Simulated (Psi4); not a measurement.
**C3H4O2 (methylglyoxal): HF/3-21G**

What is the energy change on altering one bond length of C3H4O2 (methylglyoxal) at HF/3-21G? 

The results are computed with Psi4 1.11.

### 1 Starting point

C3H4O2 has 9 atoms, charge 0, and is taken as a singlet. SMILES: `CC(=O)C=O`. The coordinates come from a PBE0-D4/def2-TZVP relaxation. This is one conformer, not always the lowest.

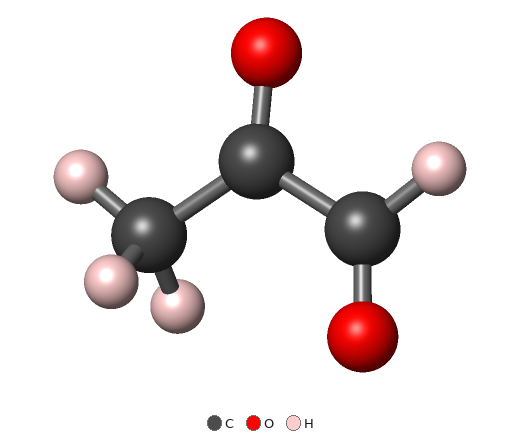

Viewed from a chosen angle; carbon dark grey, oxygen red, hydrogen pink.

### 2 Energy and forces at HF/3-21G

The input, calc.dat:

```
memory 2200 MB

molecule {
  0 1
  C
  C 1 1.491446
  O 2 1.20463 1 125.32286
  C 2 1.529641 3 117.4754 1 -179.94701
  O 4 1.197383 2 123.30322 3 -179.95449
  H 1 1.093082 2 109.80094 3 122.89595
  H 1 1.08773 6 110.63692 2 121.75011
  H 1 1.093327 7 110.50493 6 -117.13839
  H 4 1.108662 5 123.48205 2 -179.99386
  units angstrom
  symmetry c1
}

set basis 3-21G
set puream true
set e_convergence 1e-09
set d_convergence 1e-08
set scf_type pk

result, w = gradient('scf', return_wfn=True)
oeprop(w, 'WIBERG_LOWDIN_INDICES', 'LOWDIN_CHARGES', 'DIPOLE', title='SCF')
```

Started as:

```bash
psi4 -n 1 calc.dat calc.out
```

calc.out, cut to the lines that bear on the results:

```text
[...]
  Running in c1 symmetry.
[...]
  Nuclear repulsion =  160.594018218054231
[...]
  Multiplicity = 1
[...]
  Nalpha       = 19
  Nbeta        = 19
[...]
    Number of basis functions: 53
[...]
   @RHF iter   1:  -263.99974465558137   -9.13773e-01   1.01512e-02 DIIS/ADIIS
[...]
   @RHF iter  13:  -264.14308446405562   -1.42109e-12   8.35340e-09 DIIS
[...]
    Orbital Energies [Eh]
    ---------------------
    Doubly Occupied:
       1A    -20.508070     2A    -20.494740     3A    -11.303597
       4A    -11.302331     5A    -11.189370     6A     -1.456477
       7A     -1.437061     8A     -1.042567     9A     -0.922395
      10A     -0.766095    11A     -0.702413    12A     -0.682117
      13A     -0.631379    14A     -0.625273    15A     -0.575158
      16A     -0.554185    17A     -0.509716    18A     -0.503610
      19A     -0.409047
[...]
  @RHF Final Energy:  -264.14308446405562
   => Energetics <=
    Nuclear Repulsion Energy =            160.5940182180542308
    One-Electron Energy =                -678.2430047525431291
    Two-Electron Energy =                 253.5059020704333079
    Total Energy =                       -264.1430844640556188
[...]
  -Total Gradient:
     Atom            X                  Y                   Z
    ------   -----------------  -----------------  -----------------
       1       -0.000148210872    -0.008397873392     0.007708053400
       2        0.000060248359    -0.007465528437    -0.004731580584
       3        0.000012938239     0.007237230541    -0.006061706746
       4       -0.000044200013     0.014560286580    -0.017739531019
       5        0.000015509573    -0.010152147454     0.008731078938
       6       -0.003792570515     0.004728180858    -0.001511870062
       7       -0.000065023916    -0.006383190091    -0.001410305851
       8        0.003939672921     0.004529652612    -0.001424371462
       9        0.000021636224     0.001343388783     0.016440233385
[...]
 Multipole Moments:
 ------------------------------------------------------------------------------------
     Multipole            Electronic (a.u.)      Nuclear  (a.u.)        Total (a.u.)
 ------------------------------------------------------------------------------------
 L = 1.  Multiply by 2.5417464519 to convert [e a0] to [Debye]
 Dipole X            :         -0.0030633            0.0050797            0.0020164
 Dipole Y            :          0.8033385           -0.8358429           -0.0325044
 Dipole Z            :          3.1774769           -3.5189654           -0.3414884
 Magnitude           :                                                    0.3430378
[...]
```

Run time: 1.7 s. Hardware: 1 thread of Intel Xeon 6975P-C (Granite Rapids), shared host; peak memory 0.19 GiB.

### 3 The distorted shape

The input, c3h4o2.json:

```json
{
  "schema_name": "qcschema_input",
  "schema_version": 1,
  "molecule": {
    "schema_name": "qcschema_molecule",
    "schema_version": 2,
    "symbols": ["C", "C", "O", "C", "O", "H", "H", "H", "H"],
    "geometry": [-0.61933506, -0.9762533, -1.21449863, 0.31764784, 0.78355415, 0.77765065, 2.09202509, 0.39385483, 2.14944063, -1.09201226, 3.28659089, 1.09897968, -2.88067583, 3.8750894, -0.15572288, -2.6062498, -1.42589474, -0.87274166, 1.08593112, -3.54482385, -1.24786175, -0.55413951, -0.04030975, -3.05528085, -0.2906172, 4.49777305, 2.60898423],
    "molecular_charge": 0,
    "molecular_multiplicity": 1,
    "fix_symmetry": "c1",
    "fix_com": true,
    "fix_orientation": true
  },
  "driver": "gradient",
  "model": {
    "method": "scf",
    "basis": "3-21G"
  },
  "keywords": {
    "reference": "rhf",
    "puream": true,
    "e_convergence": 1e-09,
    "d_convergence": 1e-08,
    "scf_type": "pk",
    "scf_properties": ["QUADRUPOLE", "WIBERG_LOWDIN_INDICES", "DIPOLE"]
  }
}
```

Started as:

```bash
psi4 --qcschema c3h4o2.json -n 1 --memory 2200MB
```

stdout, cut to the lines that bear on the results:

```text
[...]
  Running in c1 symmetry.
[...]
  Nuclear repulsion =  158.852334396906627
[...]
  Multiplicity = 1
[...]
  Nalpha       = 19
  Nbeta        = 19
[...]
    Number of basis functions: 53
[...]
   @RHF iter   1:  -263.90750403464847   -1.09348e+00   1.00996e-02 ADIIS/DIIS
[...]
   @RHF iter  14:  -264.05495845950486   -7.95808e-13   4.29909e-09 DIIS
[...]
  @RHF Final Energy:  -264.05495845950486
   => Energetics <=
    Nuclear Repulsion Energy =            158.8523343969066275
    One-Electron Energy =                -674.6613485115797175
    Two-Electron Energy =                 251.7540556551682869
    Total Energy =                       -264.0549584595048600
[...]
 Multipole Moments:
 ------------------------------------------------------------------------------------
     Multipole            Electronic (a.u.)      Nuclear  (a.u.)        Total (a.u.)
 ------------------------------------------------------------------------------------
 L = 1.  Multiply by 2.5417464519 to convert [e a0] to [Debye]
 Dipole X            :         16.8933740          -17.0364782           -0.1431042
 Dipole Y            :        -52.3019432           52.2016490           -0.1002942
 Dipole Z            :        -17.5570578           17.3556322           -0.2014256
 Magnitude           :                                                    0.2666646
 L = 2.  Multiply by 1.3450342976 to convert [e a0^2] to [Debye ang]
 Quadrupole XX       :       -145.8751234          119.8240121          -26.0511112
 Quadrupole XY       :        103.6591764         -100.5422193            3.1169571
[...]
  -Total Gradient:
     Atom            X                  Y                   Z
    ------   -----------------  -----------------  -----------------
       1       -0.030927588006     0.061117310388     0.009841782641
       2       -0.007509818411     0.005199850531    -0.003896881580
       3       -0.005436986148    -0.002858405632    -0.006769254745
       4       -0.014319237934    -0.001875559790    -0.014226002609
       5        0.010180934829    -0.001607071377     0.008245722501
       6       -0.010283200890     0.008418438311     0.000201719746
       7        0.060561708316    -0.091227812833    -0.001201473811
       8       -0.006525135467     0.010979256475    -0.003700381151
       9        0.004259323711     0.011853993929     0.011504769009
[...]
```

The result, in JSON:

```text
{
 "driver": "gradient",
 "model": {
  "method": "scf",
  "basis": "3-21G"
 },
 "success": true,
 "return_result": [-0.03092758800586018, 0.061117310387793604, 0.009841782641319075, -0.00750981841063314, 0.005199850531189598, -0.0038968815801831425, -0.005436986148363077, -0.0028584056321491746, -0.0067692547454283325, -0.014319237933553497, -0.0018755597903643562, -0.014226002609461719, 0.010180934828977195, -0.0016070713774763157, 0.008245722500801245, -0.010283200890055744, 0.008418438311085269, 0.00020171974632345047, 0.060561708316468815, -0.0912278128334694, -0.0012014738107595509, -0.006525135467399424, 0.010979256475484894, -0.0037003811506391426, 0.004259323710853871, 0.011853993929020756, 0.011504769008596066],
 "properties": {
  "calcinfo_nbasis": 53,
  "calcinfo_nmo": 53,
  "calcinfo_nalpha": 19,
  "calcinfo_nbeta": 19,
  "calcinfo_natom": 9,
  "nuclear_repulsion_energy": 158.85233439690663,
  "return_energy": -264.05495845950486,
  "return_gradient": [-0.03092758800586018, 0.061117310387793604, 0.009841782641319075, -0.00750981841063314, 0.005199850531189598, -0.0038968815801831425, -0.005436986148363077, -0.0028584056321491746, -0.0067692547454283325, -0.014319237933553497, -0.0018755597903643562, -0.014226002609461719, 0.010180934828977195, -0.0016070713774763157, 0.008245722500801245, -0.010283200890055744, 0.008418438311085269, 0.00020171974632345047, 0.060561708316468815, -0.0912278128334694, -0.0012014738107595509, -0.006525135467399424, 0.010979256475484894, -0.0037003811506391426, 0.004259323710853871, 0.011853993929020756, 0.011504769008596066],
  "scf_one_electron_energy": -674.6613485115797,
  "scf_two_electron_energy": 251.7540556551683,
  "scf_dipole_moment": [-0.14310423758132274, -0.10029418094863018, -0.2014256369284695],
  "scf_total_energy": -264.05495845950486,
  "scf_total_gradient": [-0.03092758800586018, 0.061117310387793604, 0.009841782641319075, -0.00750981841063314, 0.005199850531189598, -0.0038968815801831425, -0.005436986148363077, -0.0028584056321491746, -0.0067692547454283325, -0.014319237933553497, -0.0018755597903643562, -0.014226002609461719, 0.010180934828977195, -0.0016070713774763157, 0.008245722500801245, -0.010283200890055744, 0.008418438311085269, 0.00020171974632345047, 0.060561708316468815, -0.0912278128334694, -0.0012014738107595509, -0.006525135467399424, 0.010979256475484894, -0.0037003811506391426, 0.004259323710853871, 0.011853993929020756, 0.011504769008596066],
  "scf_iterations": 14
 }
}
```

It took 1.7 s on 1 thread of Intel Xeon 6975P-C (Granite Rapids), shared host; peak memory 0.19 GiB.

### 4 Outcome

Level: HF/3-21G.

```
                                                         quantity          value
                                        first shape: total energy  -264.14308 Eh
                                       first shape: dipole moment         0.87 D
                                         first shape: HOMO energy      -11.13 eV
                                         first shape: LUMO energy        1.93 eV
                                       first shape: HOMO–LUMO gap       13.06 eV
                            first shape: largest force on an atom     1.180 eV/Å
                                    distorted shape: total energy  -264.05496 Eh
                                   distorted shape: dipole moment         0.68 D
                                     distorted shape: HOMO energy      -11.18 eV
                                     distorted shape: LUMO energy        1.84 eV
                                   distorted shape: HOMO–LUMO gap       13.02 eV
                        distorted shape: largest force on an atom     5.631 eV/Å
energy change with the C1–H7 bond stretched from 1.088 to 1.632 Å       2.398 eV
```

With the C1–H7 bond stretched from 1.088 to 1.632 Å the energy rises by 2.40 eV (55 kcal/mol). The first shape isn't relaxed at this level, so the change isn't measured from a minimum. The largest force (first shape) is 1.18 eV/Å: the shape isn't a stationary point for this species at this level.
